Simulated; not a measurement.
# Run report: SnH₂Cl₂, molecular dynamics (part 1 of 4)

System: SnH₂Cl₂.
Method: RKS B3LYP/def2-SVP.

It belongs to a series of runs on one base structure; here: dynamics from the highest image of the converged band. Figures and captions count atoms from 1; the log counts them from 0 in places.

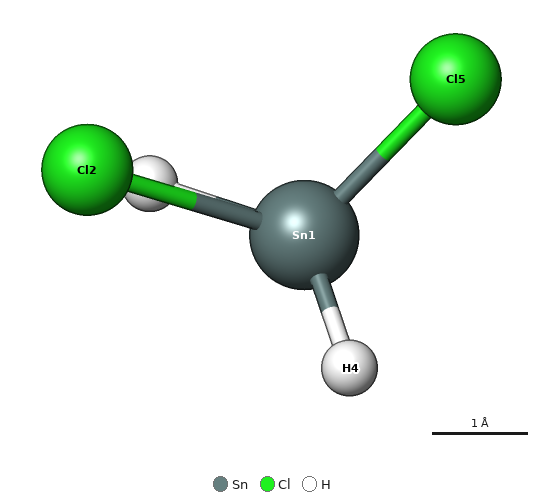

The starting structure (ball-and-stick view, seen on its broad side; atoms are numbered from 1 in the order of the input). Sticks mark near contacts.

### Input
```yaml
crystal:
  periodic: [false, false, false]
  atoms:
    - { symbol: Sn, position_ang: [0.278852, 0.072579, -0.41584] }
    - { symbol: Cl, position_ang: [1.27003, -0.009778, 2.053843] }
    - { symbol: H, position_ang: [1.884323, -0.080843, 0.350616] }
    - { symbol: H, position_ang: [-0.88897, 1.34767, -0.300058] }
    - { symbol: Cl, position_ang: [-1.067235, -1.876426, -0.643262] }
basis:
  gaussian: { orbitals: def2-SVP }
hamiltonian:
  xc: b3lyp
md:
  timestep: 0.5
  n_steps: 200
  ensemble: nve
  temperature: 300.0
  initial_velocities: maxwell_boltzmann
  seed: 3873
```

Machine: 1 thread of AMD EPYC (Zen 5), 32 GiB of memory available, shared host.

Launch command:
```bash
dft run input.yaml --threads 1 --pin off --max-ram 2048MiB --backend cpu --events-out ev --progress --plain --runs-dir out
```

### Log
```
Engine: dft, x86_64-unknown-linux-gnu
Functional definition: B3LYP
  parameter a0 = 0.2
  parameter ax = 0.72
  parameter ac = 0.81
  exchange = (1 - a0 - ax)*slater_x + ax*b88_x + a0*exact_x
  correlation = (1 - ac)*vwn_rpa_c + ac*lyp_c
822 factors; integrals over basis functions are off by at most 2.8e-4 eV
mean field evaluation 1: about -30902.9243 eV, gradient 2.0e1 eV
mean field evaluation 2: about -30898.5894 eV, gradient 4.2e1 eV
mean field evaluation 4: about -30904.2491 eV, gradient 2.4e0 eV
mean field evaluation 8: about -30904.2686 eV, gradient 2.3e-2 eV
mean field -30904.26855445 eV, -1135.7109217105 hartree, gradient 8.0e-5 eV, S^2 0.000000; 0 other end points of the search recorded, 0 dependent functions left out
the calculation of the forces begins
reference -30904.26878854 eV, -1135.7109303130 hartree; 29, 29 occupied and 43, 43 virtual orbitals, 822 factors
md step     0: t =     0.00 fs  T =   300.0 K  F+E_penalty+E_count = -30904.26855445 eV  E_kin = 0.116334 eV  conserved = -30904.15222045 eV  (23 SCF iters)
these checks for a lower state are left out or cut short: starts, cluster_reference, orbital_swaps, neighbouring_geometries, increment
822 factors; integrals over basis functions are off by at most 2.8e-4 eV
mean field evaluation 16: about -30904.2681 eV, gradient 3.7e-1 eV
mean field -30904.26839506 eV, -1135.7109158531 hartree, gradient 1.0e-5 eV, S^2 0.000000; 0 other end points of the search recorded, 0 dependent functions left out
the calculation of the forces begins
reference -30904.26862923 eV, -1135.7109244586 hartree; 29, 29 occupied and 43, 43 virtual orbitals, 822 factors
md step     1: t =     0.50 fs  T =   299.6 K  F+E_penalty+E_count = -30904.26839506 eV  E_kin = 0.116176 eV  conserved = -30904.15221860 eV  (23 SCF iters)
[... from here on the SCF iterations and repeated set-up lines of each step are left out, up to the last step ...]
md step     2: t =     1.00 fs  T =   298.4 K  F+E_penalty+E_count = -30904.26794714 eV  E_kin = 0.115733 eV  conserved = -30904.15221429 eV  (23 SCF iters)
md step     3: t =     1.50 fs  T =   296.7 K  F+E_penalty+E_count = -30904.26727741 eV  E_kin = 0.115069 eV  conserved = -30904.15220800 eV  (24 SCF iters)
md step     4: t =     2.00 fs  T =   294.7 K  F+E_penalty+E_count = -30904.26648523 eV  E_kin = 0.114285 eV  conserved = -30904.15220003 eV  (23 SCF iters)
md step     5: t =     2.50 fs  T =   292.7 K  F+E_penalty+E_count = -30904.26569507 eV  E_kin = 0.113504 eV  conserved = -30904.15219120 eV  (23 SCF iters)
md step     6: t =     3.00 fs  T =   291.1 K  F+E_penalty+E_count = -30904.26504659 eV  E_kin = 0.112865 eV  conserved = -30904.15218195 eV  (23 SCF iters)
md step     7: t =     3.50 fs  T =   290.1 K  F+E_penalty+E_count = -30904.26468629 eV  E_kin = 0.112513 eV  conserved = -30904.15217283 eV  (23 SCF iters)
md step     8: t =     4.00 fs  T =   290.4 K  F+E_penalty+E_count = -30904.26475943 eV  E_kin = 0.112595 eV  conserved = -30904.15216428 eV  (23 SCF iters)
md step     9: t =     4.50 fs  T =   292.0 K  F+E_penalty+E_count = -30904.26540365 eV  E_kin = 0.113247 eV  conserved = -30904.15215641 eV  (23 SCF iters)
md step    10: t =     5.00 fs  T =   295.5 K  F+E_penalty+E_count = -30904.26674536 eV  E_kin = 0.114596 eV  conserved = -30904.15214947 eV  (23 SCF iters)
md step    11: t =     5.50 fs  T =   301.1 K  F+E_penalty+E_count = -30904.26889756 eV  E_kin = 0.116754 eV  conserved = -30904.15214335 eV  (23 SCF iters)
md step    12: t =     6.00 fs  T =   309.0 K  F+E_penalty+E_count = -30904.27196108 eV  E_kin = 0.119823 eV  conserved = -30904.15213774 eV  (24 SCF iters)
md step    13: t =     6.50 fs  T =   319.5 K  F+E_penalty+E_count = -30904.27602833 eV  E_kin = 0.123896 eV  conserved = -30904.15213235 eV  (23 SCF iters)
md step    14: t =     7.00 fs  T =   332.8 K  F+E_penalty+E_count = -30904.28118936 eV  E_kin = 0.129063 eV  conserved = -30904.15212677 eV  (23 SCF iters)
md step    15: t =     7.50 fs  T =   349.2 K  F+E_penalty+E_count = -30904.28754003 eV  E_kin = 0.135420 eV  conserved = -30904.15212022 eV  (28 SCF iters)
md step    16: t =     8.00 fs  T =   369.0 K  F+E_penalty+E_count = -30904.29519285 eV  E_kin = 0.143081 eV  conserved = -30904.15211210 eV  (28 SCF iters)
md step    17: t =     8.50 fs  T =   392.5 K  F+E_penalty+E_count = -30904.30428810 eV  E_kin = 0.152186 eV  conserved = -30904.15210166 eV  (28 SCF iters)
md step    18: t =     9.00 fs  T =   420.1 K  F+E_penalty+E_count = -30904.31500581 eV  E_kin = 0.162918 eV  conserved = -30904.15208827 eV  (28 SCF iters)
md step    19: t =     9.50 fs  T =   452.6 K  F+E_penalty+E_count = -30904.32757652 eV  E_kin = 0.175505 eV  conserved = -30904.15207141 eV  (25 SCF iters)
md step    20: t =    10.00 fs  T =   490.6 K  F+E_penalty+E_count = -30904.34228993 eV  E_kin = 0.190239 eV  conserved = -30904.15205095 eV  (28 SCF iters)
md step    21: t =    10.50 fs  T =   535.0 K  F+E_penalty+E_count = -30904.35949880 eV  E_kin = 0.207472 eV  conserved = -30904.15202687 eV  (28 SCF iters)
md step    22: t =    11.00 fs  T =   587.0 K  F+E_penalty+E_count = -30904.37961796 eV  E_kin = 0.227618 eV  conserved = -30904.15199980 eV  (28 SCF iters)
md step    23: t =    11.50 fs  T =   647.6 K  F+E_penalty+E_count = -30904.40311539 eV  E_kin = 0.251144 eV  conserved = -30904.15197092 eV  (27 SCF iters)
md step    24: t =    12.00 fs  T =   718.3 K  F+E_penalty+E_count = -30904.43049498 eV  E_kin = 0.278553 eV  conserved = -30904.15194200 eV  (27 SCF iters)
md step    25: t =    12.50 fs  T =   800.3 K  F+E_penalty+E_count = -30904.46227058 eV  E_kin = 0.310355 eV  conserved = -30904.15191541 eV  (27 SCF iters)
md step    26: t =    13.00 fs  T =   894.9 K  F+E_penalty+E_count = -30904.49893093 eV  E_kin = 0.347037 eV  conserved = -30904.15189400 eV  (27 SCF iters)
md step    27: t =    13.50 fs  T =  1003.2 K  F+E_penalty+E_count = -30904.54089648 eV  E_kin = 0.389015 eV  conserved = -30904.15188138 eV  (27 SCF iters)
md step    28: t =    14.00 fs  T =  1125.9 K  F+E_penalty+E_count = -30904.58846761 eV  E_kin = 0.436586 eV  conserved = -30904.15188154 eV  (27 SCF iters)
md step    29: t =    14.50 fs  T =  1263.3 K  F+E_penalty+E_count = -30904.64176798 eV  E_kin = 0.489870 eV  conserved = -30904.15189844 eV  (27 SCF iters)
md step    30: t =    15.00 fs  T =  1415.1 K  F+E_penalty+E_count = -30904.70069006 eV  E_kin = 0.548755 eV  conserved = -30904.15193501 eV  (27 SCF iters)
md step    31: t =    15.50 fs  T =  1580.4 K  F+E_penalty+E_count = -30904.76485388 eV  E_kin = 0.612861 eV  conserved = -30904.15199291 eV  (27 SCF iters)
md step    32: t =    16.00 fs  T =  1757.5 K  F+E_penalty+E_count = -30904.83358328 eV  E_kin = 0.681510 eV  conserved = -30904.15207303 eV  (27 SCF iters)
md step    33: t =    16.50 fs  T =  1943.7 K  F+E_penalty+E_count = -30904.90589634 eV  E_kin = 0.753721 eV  conserved = -30904.15217537 eV  (27 SCF iters)
md step    34: t =    17.00 fs  T =  2135.8 K  F+E_penalty+E_count = -30904.98051350 eV  E_kin = 0.828217 eV  conserved = -30904.15229676 eV  (27 SCF iters)
md step    35: t =    17.50 fs  T =  2329.9 K  F+E_penalty+E_count = -30905.05590803 eV  E_kin = 0.903479 eV  conserved = -30904.15242934 eV  (27 SCF iters)
md step    36: t =    18.00 fs  T =  2521.7 K  F+E_penalty+E_count = -30905.13041027 eV  E_kin = 0.977846 eV  conserved = -30904.15256454 eV  (26 SCF iters)
md step    37: t =    18.50 fs  T =  2706.8 K  F+E_penalty+E_count = -30905.20232349 eV  E_kin = 1.049626 eV  conserved = -30904.15269705 eV  (26 SCF iters)
md step    38: t =    19.00 fs  T =  2881.0 K  F+E_penalty+E_count = -30905.27001343 eV  E_kin = 1.117194 eV  conserved = -30904.15281990 eV  (23 SCF iters)
md step    39: t =    19.50 fs  T =  3040.6 K  F+E_penalty+E_count = -30905.33200973 eV  E_kin = 1.179086 eV  conserved = -30904.15292349 eV  (26 SCF iters)
md step    40: t =    20.00 fs  T =  3182.5 K  F+E_penalty+E_count = -30905.38712230 eV  E_kin = 1.234119 eV  conserved = -30904.15300354 eV  (26 SCF iters)
md step    41: t =    20.50 fs  T =  3304.6 K  F+E_penalty+E_count = -30905.43450322 eV  E_kin = 1.281444 eV  conserved = -30904.15305889 eV  (26 SCF iters)
md step    42: t =    21.00 fs  T =  3405.5 K  F+E_penalty+E_count = -30905.47366350 eV  E_kin = 1.320574 eV  conserved = -30904.15308917 eV  (28 SCF iters)
md step    43: t =    21.50 fs  T =  3484.9 K  F+E_penalty+E_count = -30905.50447204 eV  E_kin = 1.351377 eV  conserved = -30904.15309514 eV  (28 SCF iters)
md step    44: t =    22.00 fs  T =  3543.4 K  F+E_penalty+E_count = -30905.52713191 eV  E_kin = 1.374052 eV  conserved = -30904.15307979 eV  (28 SCF iters)
md step    45: t =    22.50 fs  T =  3582.1 K  F+E_penalty+E_count = -30905.54212781 eV  E_kin = 1.389079 eV  conserved = -30904.15304883 eV  (28 SCF iters)
md step    46: t =    23.00 fs  T =  3602.9 K  F+E_penalty+E_count = -30905.55014939 eV  E_kin = 1.397142 eV  conserved = -30904.15300703 eV  (30 SCF iters)
md step    47: t =    23.50 fs  T =  3607.9 K  F+E_penalty+E_count = -30905.55201969 eV  E_kin = 1.399062 eV  conserved = -30904.15295755 eV  (29 SCF iters)
md step    48: t =    24.00 fs  T =  3599.3 K  F+E_penalty+E_count = -30905.54863987 eV  E_kin = 1.395735 eV  conserved = -30904.15290469 eV  (29 SCF iters)
md step    49: t =    24.50 fs  T =  3579.5 K  F+E_penalty+E_count = -30905.54092724 eV  E_kin = 1.388073 eV  conserved = -30904.15285381 eV  (29 SCF iters)
md step    50: t =    25.00 fs  T =  3550.8 K  F+E_penalty+E_count = -30905.52975082 eV  E_kin = 1.376945 eV  conserved = -30904.15280575 eV  (29 SCF iters)
md step    51: t =    25.50 fs  T =  3515.3 K  F+E_penalty+E_count = -30905.51590746 eV  E_kin = 1.363146 eV  conserved = -30904.15276150 eV  (29 SCF iters)
md step    52: t =    26.00 fs  T =  3474.6 K  F+E_penalty+E_count = -30905.50010454 eV  E_kin = 1.347381 eV  conserved = -30904.15272396 eV  (29 SCF iters)
md step    53: t =    26.50 fs  T =  3430.4 K  F+E_penalty+E_count = -30905.48292952 eV  E_kin = 1.330236 eV  conserved = -30904.15269347 eV  (29 SCF iters)
md step    54: t =    27.00 fs  T =  3383.8 K  F+E_penalty+E_count = -30905.46484667 eV  E_kin = 1.312178 eV  conserved = -30904.15266836 eV  (29 SCF iters)
md step    55: t =    27.50 fs  T =  3335.8 K  F+E_penalty+E_count = -30905.44621168 eV  E_kin = 1.293562 eV  conserved = -30904.15264997 eV  (26 SCF iters)
md step    56: t =    28.00 fs  T =  3287.0 K  F+E_penalty+E_count = -30905.42726217 eV  E_kin = 1.274623 eV  conserved = -30904.15263885 eV  (29 SCF iters)
md step    57: t =    28.50 fs  T =  3237.6 K  F+E_penalty+E_count = -30905.40811722 eV  E_kin = 1.255485 eV  conserved = -30904.15263230 eV  (29 SCF iters)
md step    58: t =    29.00 fs  T =  3187.8 K  F+E_penalty+E_count = -30905.38880355 eV  E_kin = 1.236173 eV  conserved = -30904.15263036 eV  (29 SCF iters)
md step    59: t =    29.50 fs  T =  3137.4 K  F+E_penalty+E_count = -30905.36926140 eV  E_kin = 1.216628 eV  conserved = -30904.15263389 eV  (29 SCF iters)
md step    60: t =    30.00 fs  T =  3086.0 K  F+E_penalty+E_count = -30905.34934079 eV  E_kin = 1.196700 eV  conserved = -30904.15264119 eV  (29 SCF iters)
md step    61: t =    30.50 fs  T =  3033.1 K  F+E_penalty+E_count = -30905.32882032 eV  E_kin = 1.176170 eV  conserved = -30904.15265049 eV  (29 SCF iters)
md step    62: t =    31.00 fs  T =  2977.9 K  F+E_penalty+E_count = -30905.30742824 eV  E_kin = 1.154766 eV  conserved = -30904.15266223 eV  (29 SCF iters)
md step    63: t =    31.50 fs  T =  2919.6 K  F+E_penalty+E_count = -30905.28484691 eV  E_kin = 1.132171 eV  conserved = -30904.15267547 eV  (29 SCF iters)
md step    64: t =    32.00 fs  T =  2857.4 K  F+E_penalty+E_count = -30905.26072908 eV  E_kin = 1.108041 eV  conserved = -30904.15268776 eV  (29 SCF iters)
md step    65: t =    32.50 fs  T =  2790.3 K  F+E_penalty+E_count = -30905.23473102 eV  E_kin = 1.082034 eV  conserved = -30904.15269719 eV  (29 SCF iters)
md step    66: t =    33.00 fs  T =  2717.6 K  F+E_penalty+E_count = -30905.20654632 eV  E_kin = 1.053845 eV  conserved = -30904.15270145 eV  (29 SCF iters)
md step    67: t =    33.50 fs  T =  2638.7 K  F+E_penalty+E_count = -30905.17594510 eV  E_kin = 1.023248 eV  conserved = -30904.15269729 eV  (29 SCF iters)
md step    68: t =    34.00 fs  T =  2553.4 K  F+E_penalty+E_count = -30905.14282482 eV  E_kin = 0.990143 eV  conserved = -30904.15268180 eV  (29 SCF iters)
md step    69: t =    34.50 fs  T =  2461.7 K  F+E_penalty+E_count = -30905.10726420 eV  E_kin = 0.954612 eV  conserved = -30904.15265196 eV  (29 SCF iters)
md step    70: t =    35.00 fs  T =  2364.7 K  F+E_penalty+E_count = -30905.06957537 eV  E_kin = 0.916970 eV  conserved = -30904.15260538 eV  (29 SCF iters)
md step    71: t =    35.50 fs  T =  2263.7 K  F+E_penalty+E_count = -30905.03034399 eV  E_kin = 0.877803 eV  conserved = -30904.15254130 eV  (29 SCF iters)
md step    72: t =    36.00 fs  T =  2161.0 K  F+E_penalty+E_count = -30904.99044458 eV  E_kin = 0.837983 eV  conserved = -30904.15246154 eV  (29 SCF iters)
md step    73: t =    36.50 fs  T =  2059.5 K  F+E_penalty+E_count = -30904.95101803 eV  E_kin = 0.798648 eV  conserved = -30904.15237027 eV  (26 SCF iters)
md step    74: t =    37.00 fs  T =  1962.8 K  F+E_penalty+E_count = -30904.91340781 eV  E_kin = 0.761133 eV  conserved = -30904.15227465 eV  (23 SCF iters)
md step    75: t =    37.50 fs  T =  1874.4 K  F+E_penalty+E_count = -30904.87904816 eV  E_kin = 0.726863 eV  conserved = -30904.15218476 eV  (23 SCF iters)
md step    76: t =    38.00 fs  T =  1797.9 K  F+E_penalty+E_count = -30904.84930832 eV  E_kin = 0.697197 eV  conserved = -30904.15211175 eV  (23 SCF iters)
md step    77: t =    38.50 fs  T =  1736.2 K  F+E_penalty+E_count = -30904.82531839 eV  E_kin = 0.673253 eV  conserved = -30904.15206569 eV  (23 SCF iters)
md step    78: t =    39.00 fs  T =  1691.1 K  F+E_penalty+E_count = -30904.80781129 eV  E_kin = 0.655759 eV  conserved = -30904.15205275 eV  (23 SCF iters)
md step    79: t =    39.50 fs  T =  1663.2 K  F+E_penalty+E_count = -30904.79701747 eV  E_kin = 0.644943 eV  conserved = -30904.15207460 eV  (23 SCF iters)
md step    80: t =    40.00 fs  T =  1651.7 K  F+E_penalty+E_count = -30904.79263445 eV  E_kin = 0.640507 eV  conserved = -30904.15212705 eV  (23 SCF iters)
md step    81: t =    40.50 fs  T =  1654.8 K  F+E_penalty+E_count = -30904.79388285 eV  E_kin = 0.641682 eV  conserved = -30904.15220130 eV  (23 SCF iters)
md step    82: t =    41.00 fs  T =  1669.4 K  F+E_penalty+E_count = -30904.79963438 eV  E_kin = 0.647348 eV  conserved = -30904.15228613 eV  (23 SCF iters)
md step    83: t =    41.50 fs  T =  1692.2 K  F+E_penalty+E_count = -30904.80858149 eV  E_kin = 0.656211 eV  conserved = -30904.15237037 eV  (23 SCF iters)
md step    84: t =    42.00 fs  T =  1720.0 K  F+E_penalty+E_count = -30904.81941144 eV  E_kin = 0.666967 eV  conserved = -30904.15244488 eV  (23 SCF iters)
md step    85: t =    42.50 fs  T =  1749.6 K  F+E_penalty+E_count = -30904.83095280 eV  E_kin = 0.678450 eV  conserved = -30904.15250301 eV  (23 SCF iters)
md step    86: t =    43.00 fs  T =  1778.7 K  F+E_penalty+E_count = -30904.84227773 eV  E_kin = 0.689736 eV  conserved = -30904.15254223 eV  (23 SCF iters)
md step    87: t =    43.50 fs  T =  1805.6 K  F+E_penalty+E_count = -30904.85274990 eV  E_kin = 0.700187 eV  conserved = -30904.15256290 eV  (23 SCF iters)
md step    88: t =    44.00 fs  T =  1829.5 K  F+E_penalty+E_count = -30904.86202530 eV  E_kin = 0.709458 eV  conserved = -30904.15256740 eV  (23 SCF iters)
md step    89: t =    44.50 fs  T =  1850.2 K  F+E_penalty+E_count = -30904.87001775 eV  E_kin = 0.717458 eV  conserved = -30904.15255952 eV  (23 SCF iters)
md step    90: t =    45.00 fs  T =  1867.8 K  F+E_penalty+E_count = -30904.87684315 eV  E_kin = 0.724300 eV  conserved = -30904.15254348 eV  (23 SCF iters)
md step    91: t =    45.50 fs  T =  1883.1 K  F+E_penalty+E_count = -30904.88275685 eV  E_kin = 0.730234 eV  conserved = -30904.15252290 eV  (23 SCF iters)
md step    92: t =    46.00 fs  T =  1896.9 K  F+E_penalty+E_count = -30904.88809573 eV  E_kin = 0.735595 eV  conserved = -30904.15250069 eV  (23 SCF iters)
md step    93: t =    46.50 fs  T =  1910.2 K  F+E_penalty+E_count = -30904.89322966 eV  E_kin = 0.740751 eV  conserved = -30904.15247909 eV  (23 SCF iters)
md step    94: t =    47.00 fs  T =  1923.9 K  F+E_penalty+E_count = -30904.89852478 eV  E_kin = 0.746065 eV  conserved = -30904.15246003 eV  (23 SCF iters)
md step    95: t =    47.50 fs  T =  1938.9 K  F+E_penalty+E_count = -30904.90431659 eV  E_kin = 0.751873 eV  conserved = -30904.15244361 eV  (23 SCF iters)
md step    96: t =    48.00 fs  T =  1955.9 K  F+E_penalty+E_count = -30904.91089737 eV  E_kin = 0.758467 eV  conserved = -30904.15243014 eV  (26 SCF iters)
md step    97: t =    48.50 fs  T =  1975.6 K  F+E_penalty+E_count = -30904.91851063 eV  E_kin = 0.766091 eV  conserved = -30904.15241974 eV  (29 SCF iters)
md step    98: t =    49.00 fs  T =  1998.4 K  F+E_penalty+E_count = -30904.92735203 eV  E_kin = 0.774940 eV  conserved = -30904.15241183 eV  (29 SCF iters)
md step    99: t =    49.50 fs  T =  2024.8 K  F+E_penalty+E_count = -30904.93757566 eV  E_kin = 0.785170 eV  conserved = -30904.15240574 eV  (29 SCF iters)
md step   100: t =    50.00 fs  T =  2055.0 K  F+E_penalty+E_count = -30904.94930194 eV  E_kin = 0.796901 eV  conserved = -30904.15240073 eV  (29 SCF iters)
md step   101: t =    50.50 fs  T =  2089.4 K  F+E_penalty+E_count = -30904.96262640 eV  E_kin = 0.810230 eV  conserved = -30904.15239657 eV  (29 SCF iters)
md step   102: t =    51.00 fs  T =  2128.1 K  F+E_penalty+E_count = -30904.97762595 eV  E_kin = 0.825234 eV  conserved = -30904.15239239 eV  (29 SCF iters)
md step   103: t =    51.50 fs  T =  2171.3 K  F+E_penalty+E_count = -30904.99436608 eV  E_kin = 0.841978 eV  conserved = -30904.15238850 eV  (29 SCF iters)
md step   104: t =    52.00 fs  T =  2219.1 K  F+E_penalty+E_count = -30905.01290195 eV  E_kin = 0.860518 eV  conserved = -30904.15238441 eV  (29 SCF iters)
md step   105: t =    52.50 fs  T =  2271.6 K  F+E_penalty+E_count = -30905.03327917 eV  E_kin = 0.880898 eV  conserved = -30904.15238079 eV  (29 SCF iters)
md step   106: t =    53.00 fs  T =  2329.0 K  F+E_penalty+E_count = -30905.05552418 eV  E_kin = 0.903145 eV  conserved = -30904.15237874 eV  (28 SCF iters)
md step   107: t =    53.50 fs  T =  2391.2 K  F+E_penalty+E_count = -30905.07962999 eV  E_kin = 0.927251 eV  conserved = -30904.15237893 eV  (29 SCF iters)
```

Timing: the B3LYP/def2-SVP dynamics run behind this (5 atoms in its input) took 4.3 min of wall time on one thread of AMD EPYC 9R45 (Zen 5). The machine was shared, and the program was a development build.
